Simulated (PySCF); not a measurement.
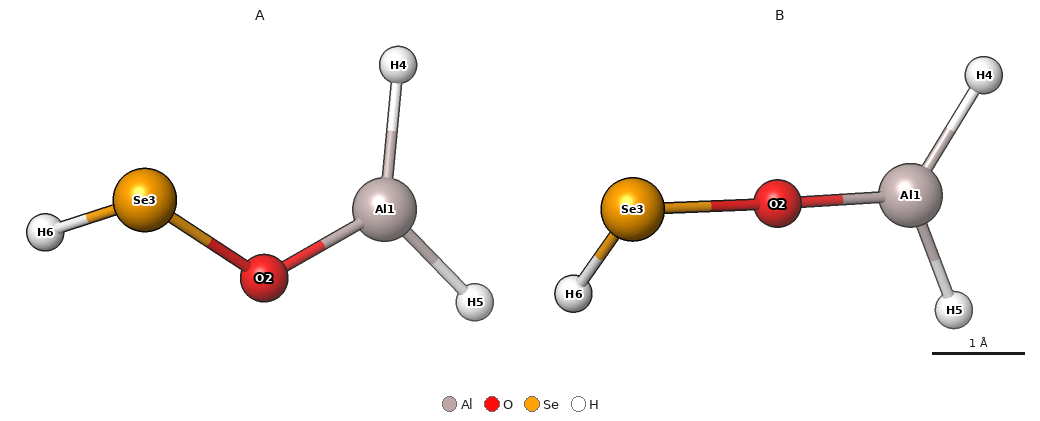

Two geometries of AlH3SeO, drawn at one scale. One is the start of a relaxation, the other its converged end. A ball-and-stick model, seen at a tilt.

Theory: RKS PBE0-D4/def2-TZVP, density fitting in PySCF. 

**Which one is relaxed?**

Structure A is the relaxed one. The largest move after the best rigid fit is that of O2, 0.81 Å. Largest moves by element: O 0.81 Å, H 0.72 Å, Se 0.37 Å, Al 0.17 Å. Near-neighbour distances that change, for instance: Al1–O2 1.656 → 1.710 Å, Al1–H4 1.531 → 1.579 Å, O2–Se3 1.833 → 1.791 Å, Se3–H6 1.458 → 1.475 Å. Among the angles between lasting bonds that change: Al1–O2–Se3 178.0° → 125.7°, O2–Al1–H5 117.6° → 114.2°, H4–Al1–H5 122.9° → 126.1°. After 40 geometry steps the energy has fallen by 5.38 kcal/mol.

Cost: the PBE0-D4/def2-TZVP relaxation behind this (6 atoms in its input) needed 5.5 min (wall time) on 2 threads of Intel Xeon at 2.6 GHz. The host was shared with other jobs.
